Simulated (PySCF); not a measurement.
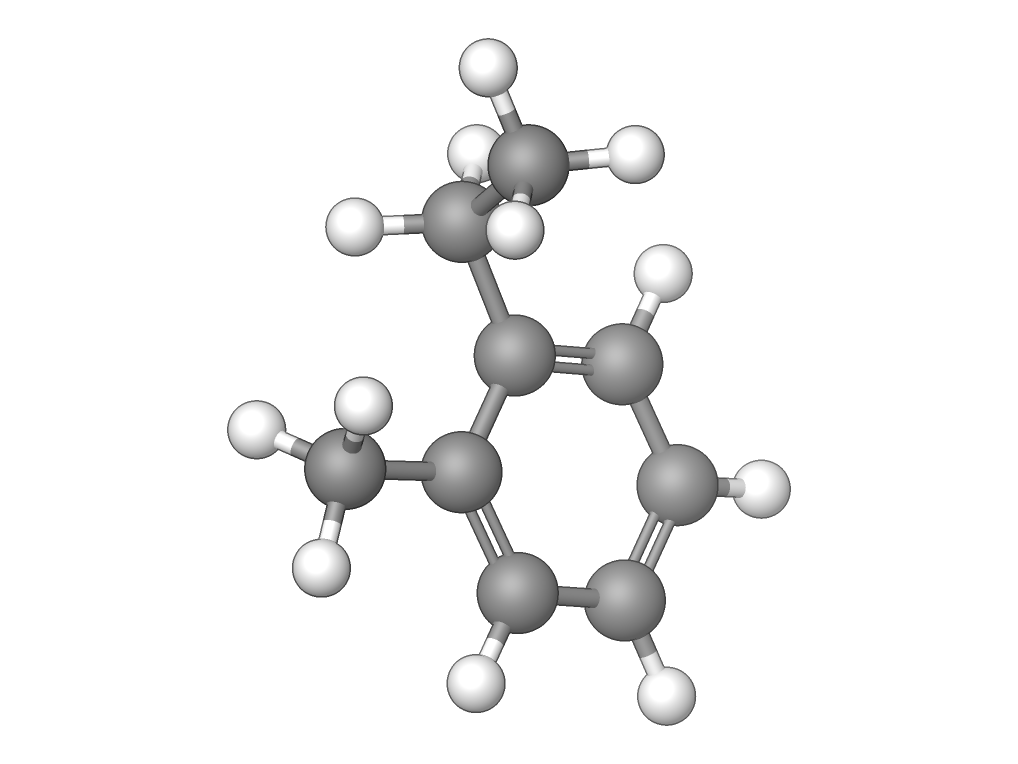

Multiple sticks mark multiple bonds (one Kekulé form). Colours: carbon grey, hydrogen white.

The geometry was computed by an optimisation with PBE0-D3(BJ)/def2-SVP. No frequency run is at hand to confirm it as a minimum.

Describe the molecule.

It has 21 atoms: 9 carbon and 12 hydrogen (C9H12). Its SMILES string is `CCc1ccccc1C`. Independent rings (smallest set): 1 of 6 members, 1 of them aromatic. This geometry has C1 symmetry. Coordination: 3 C tetrahedral; 6 C trigonal planar.

The PBE0-D3(BJ)/def2-SVP geometry optimisation behind this (21 atoms in its input) took 85 s (wall time) on one thread (processor not recorded).
